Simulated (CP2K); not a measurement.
# Core excitations of methoxypyrazine, part 2 of 2

Wanted: line positions and strengths at the O K edge of methoxypyrazine.

CP2K 2026.2; core excitations of methoxypyrazine by linear-response TDDFT with core-valence separation.

So far. Step 4 (GW2X correction, O K edge): Against PBEh(45%) in aug-cc-pVDZ, the leading line moves by +4.62 eV, to 535.42 eV. Step 5 (Another basis, O K edge): Against PBEh(45%) in aug-cc-pVDZ, the leading line moves by -0.59 eV, to 530.21 eV; the strength of O2's goes from 0.0103 to 0.0109.

## Step 6: Full TDDFT, O K edge

Level of this step: core excitations by linear-response TDDFT with core-valence separation, all-electron GAPW, PBEh(45%) (CP2K).

Changed: the Tamm–Dancoff approximation dropped. The orbitals of the earlier run with this functional and basis are copied in, so most of the SCF is skipped.

run.inp reads:

```
&GLOBAL
  PROJECT mol
  RUN_TYPE ENERGY
  PRINT_LEVEL LOW
  PREFERRED_DIAG_LIBRARY SCALAPACK
&END GLOBAL
&FORCE_EVAL
  &DFT
    BASIS_SET_FILE_NAME EMSL_BASIS_SETS
    POTENTIAL_FILE_NAME POTENTIAL
    AUTO_BASIS RI_XAS MEDIUM
    CHARGE 0
    &MGRID
      CUTOFF 300
      REL_CUTOFF 50
      NGRIDS 5
    &END MGRID
    &QS
      METHOD GAPW
    &END QS
    &POISSON
      PERIODIC NONE
      PSOLVER WAVELET
    &END POISSON
    &SCF
      SCF_GUESS RESTART
      EPS_SCF 1.0E-07
      MAX_SCF 60
    &END SCF
    &XC
      &XC_FUNCTIONAL
        &HYB_GGA_XC_PBEH
          _BETA 0.45
        &END HYB_GGA_XC_PBEH
      &END XC_FUNCTIONAL
      &HF
        FRACTION 0.45
        &MEMORY
          MAX_MEMORY 4800
        &END MEMORY
      &END HF
    &END XC
    &XAS_TDP
      &DONOR_STATES
        DEFINE_EXCITED BY_INDEX
        ATOM_LIST 2
        STATE_TYPES 1s
        N_SEARCH 8
        LOCALIZE
      &END DONOR_STATES
      TAMM_DANCOFF F
      N_EXCITED 30
      GRID O 150 200
      &KERNEL
        RI_REGION 3
        &XC_FUNCTIONAL
          &HYB_GGA_XC_PBEH
            _BETA 0.45
          &END HYB_GGA_XC_PBEH
        &END XC_FUNCTIONAL
        &EXACT_EXCHANGE
          FRACTION 0.45
        &END EXACT_EXCHANGE
      &END KERNEL
    &END XAS_TDP
    &LOCALIZE
    &END LOCALIZE
  &END DFT
  &SUBSYS
    &CELL
      ABC 15 15 15
      PERIODIC NONE
    &END CELL
    &TOPOLOGY
      &CENTER_COORDINATES
      &END CENTER_COORDINATES
    &END TOPOLOGY
    &COORD
      C    -2.454680    0.478115   -0.048009
      O    -1.568406   -0.654984   -0.210721
      C    -0.243215   -0.404265   -0.091269
      C     0.632477   -1.507533   -0.222237
      N     1.948984   -1.355866   -0.119288
      C     2.398610   -0.102285    0.116076
      C     1.527935    0.974280    0.242458
      N     0.189784    0.833276    0.139748
      H    -2.333373    0.924307    0.947475
      H    -3.460804    0.066985   -0.170626
      H    -2.249750    1.242904   -0.808124
      H     0.236817   -2.507742   -0.410231
      H     3.477887    0.028332    0.203147
      H     1.897733    1.984476    0.431601
    &END COORD
    &KIND C
      BASIS_SET aug-cc-pVDZ
      POTENTIAL ALL
    &END KIND
    &KIND O
      BASIS_SET aug-cc-pVDZ
      POTENTIAL ALL
    &END KIND
    &KIND N
      BASIS_SET aug-cc-pVDZ
      POTENTIAL ALL
    &END KIND
    &KIND H
      BASIS_SET aug-cc-pVDZ
      POTENTIAL ALL
    &END KIND
  &END SUBSYS
&END FORCE_EVAL
```

The run is started by

```
OMP_NUM_THREADS=2 cp2k.psmp -i run.inp -o run.out
```

Numbers of over 12 decimals in the logs are rounded to 6 here.

Output:

```text
 [... SCF ...]
 Total energy:                                              -378.487809
 [...]
  # Start of calculations for donor state of type 1s for atom   2 of kind O
    The following localized MO(s) have been associated with the donor state(s)
    based on the overlap with the components of a minimal STO basis:
                                             Spin   MO index     overlap(sum)
                                                1          1          0.99533
    The next best overlap for spin 1 is 0.00000 for MO with index    1
    Mulliken population analysis retricted to the associated MO(s) yields:
                                                  Spin  MO index     charge
                                                     1         1      0.995
    Calculations done:
    First singlet XAS excitation energy (eV):                530.804410
  !===========================================================================!
  !     End of TDDFPT driven X-rays absorption spectroscopy calculations      !
  !===========================================================================!
 ENERGY| Total FORCE_EVAL ( QS ) energy [hartree]           -378.487809
```

It took 59 s on 2 threads of Arm Neoverse N1, shared host; peak memory 3.2 GiB.

Against PBEh(45%) in aug-cc-pVDZ, the leading lines stay where they were.

## Step 7: Another input, O K edge

In this try the input is made faulty on purpose, to show what that does.

run.inp reads:

```
&GLOBAL
  PROJECT mol
  RUN_TYPE ENERGY
  PRINT_LEVEL LOW
  PREFERRED_DIAG_LIBRARY SCALAPACK
&END GLOBAL
&FORCE_EVAL
  &DFT
    BASIS_SET_FILE_NAME EMSL_BASIS_SETS
    POTENTIAL_FILE_NAME POTENTIAL
    AUTO_BASIS RI_XAS MEDIUM
    CHARGE 0
    &MGRID
      CUTOFF 300
      REL_CUTOFF 50
      NGRIDS 5
    &END MGRID
    &QS
      METHOD GAPW
    &END QS
    &POISSON
      PERIODIC NONE
      PSOLVER WAVELET
    &END POISSON
    &SCF
      SCF_GUESS ATOMIC
      EPS_SCF 1.0E-07
      MAX_SCF 60
    &END SCF
    &XC
      &XC_FUNCTIONAL
        &HYB_GGA_XC_PBEH
          _BETA 0.45
        &END HYB_GGA_XC_PBEH
      &END XC_FUNCTIONAL
      &HF
        FRACTION 0.45
        &MEMORY
          MAX_MEMORY 4800
        &END MEMORY
      &END HF
    &END XC
    &XAS_TDP
      &DONOR_STATES
        DEFINE_EXCITED BY_INDEX
        ATOM_LIST 2
        STATE_TYPES 1s
        N_SEARCH 8
        LOCALIZE
      &END DONOR_STATES
      TAMM_DANCOFF T
      N_EXCITED 30
      GRID O 150 200
      &KERNEL
        RI_REGION 3
        &XC_FUNCTIONAL
          &HYB_GGA_XC_PBEH
            _BETA 0.45
          &END HYB_GGA_XC_PBEH
        &END XC_FUNCTIONAL
        &EXACT_EXCHANGE
          FRACTION 0.45
        &END EXACT_EXCHANGE
      &END KERNEL
    &END XAS_TDP
    &LOCALIZE
    &END LOCALIZE
  &END DFT
  &SUBSYS
    &CELL
      ABC 9 9 9
      PERIODIC NONE
    &END CELL
    &TOPOLOGY
      &CENTER_COORDINATES
      &END CENTER_COORDINATES
    &END TOPOLOGY
    &COORD
      C    -2.454680    0.478115   -0.048009
      O    -1.568406   -0.654984   -0.210721
      C    -0.243215   -0.404265   -0.091269
      C     0.632477   -1.507533   -0.222237
      N     1.948984   -1.355866   -0.119288
      C     2.398610   -0.102285    0.116076
      C     1.527935    0.974280    0.242458
      N     0.189784    0.833276    0.139748
      H    -2.333373    0.924307    0.947475
      H    -3.460804    0.066985   -0.170626
      H    -2.249750    1.242904   -0.808124
      H     0.236817   -2.507742   -0.410231
      H     3.477887    0.028332    0.203147
      H     1.897733    1.984476    0.431601
    &END COORD
    &KIND C
      BASIS_SET aug-cc-pVDZ
      POTENTIAL ALL
    &END KIND
    &KIND O
      BASIS_SET aug-cc-pVDZ
      POTENTIAL ALL
    &END KIND
    &KIND N
      BASIS_SET aug-cc-pVDZ
      POTENTIAL ALL
    &END KIND
    &KIND H
      BASIS_SET aug-cc-pVDZ
      POTENTIAL ALL
    &END KIND
  &END SUBSYS
&END FORCE_EVAL
```

Output:

```text
 [... SCF ...]
 *** WARNING in pw/ps_wavelet_methods.F:234 :: Density non-zero on the ***
 *** edges of the unit cell: wrong results in WAVELET solver           ***
 *** WARNING in pw/ps_wavelet_methods.F:234 :: Density non-zero on the ***
 *** edges of the unit cell: wrong results in WAVELET solver           ***
 *** WARNING in pw/ps_wavelet_methods.F:234 :: Density non-zero on the ***
 *** edges of the unit cell: wrong results in WAVELET solver           ***
 *** WARNING in pw/ps_wavelet_methods.F:234 :: Density non-zero on the ***
[...]
Mulliken population analysis retricted to the associated MO(s) yields:
                                                  Spin  MO index     charge
                                                     1         1      0.995
    Calculations done:
    First singlet XAS excitation energy (eV):                528.533517
  !===========================================================================!
  !     End of TDDFPT driven X-rays absorption spectroscopy calculations      !
  !===========================================================================!
 ENERGY| Total FORCE_EVAL ( QS ) energy [hartree]           -378.490400
[key lines of the parts left out:]
Total energy:                                              -378.490400
```

It took 2.2 min on 2 threads; peak memory 2.3 GiB; 4.1 min of CPU time.

The input has a fault: the box is far too small for the diffuse states. Against PBEh(45%) in aug-cc-pVDZ, the leading lines stay where they were.

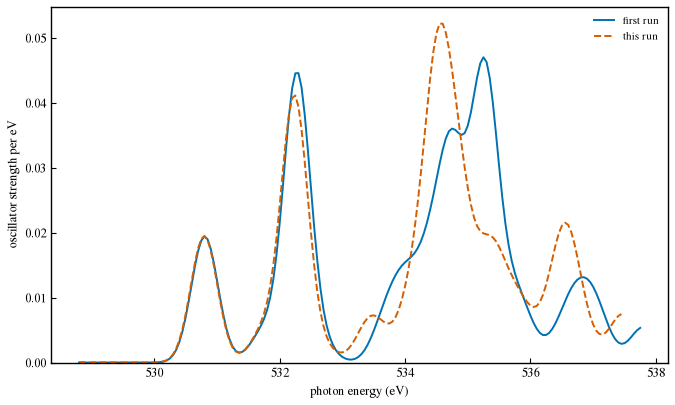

This run beside the first.

## Step 8: The O K edge level by level

```
           level  exact exchange (%)  O2 (eV)
       PBEh(45%)                  45   530.80
PBEh(45%) + GW2X                  45   535.42
```

Leading lines.

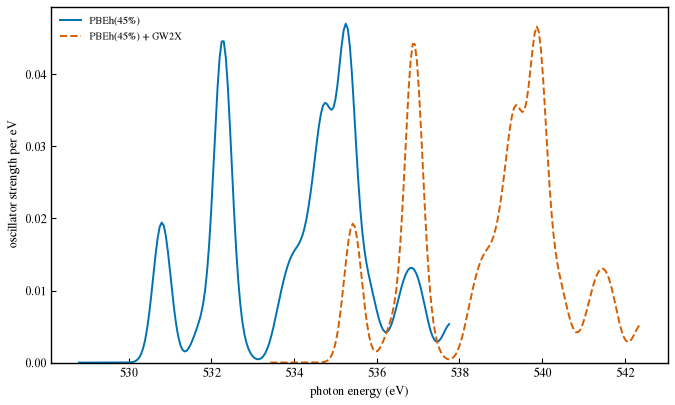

The spectrum at each level.

## Step 9: What came out

```yaml
o_1s_ionisation_energy_pbeh_45_gw2x: O2 538.98 eV
o_k_edge_leading_lines_pbeh_45_gw2x: O2 535.42 eV
```

What this shows: Lines are vertical, at one geometry, with no vibrational structure. GW2X ionisation energies and lines can be off by 1 to 2 eV either way, and a good line position may hide errors that cancel. These values hold no scalar relativity, about 0.4 eV for O 1s. Rydberg lines, and the discretised continuum above threshold, depend on the basis and the box.

[Banner, clock and machine lines of the logs are left out without a mark of their own.]

[Logs are printed without paths, hosts, clocks, repeated set-up lines and the standing remarks that a program may print on its own settings, such as how far it seeks lower states.]

[Hosts, paths, dates, database ids (printed as entryN), source tags and the programs' standing remarks are cut or masked in the printed files.]
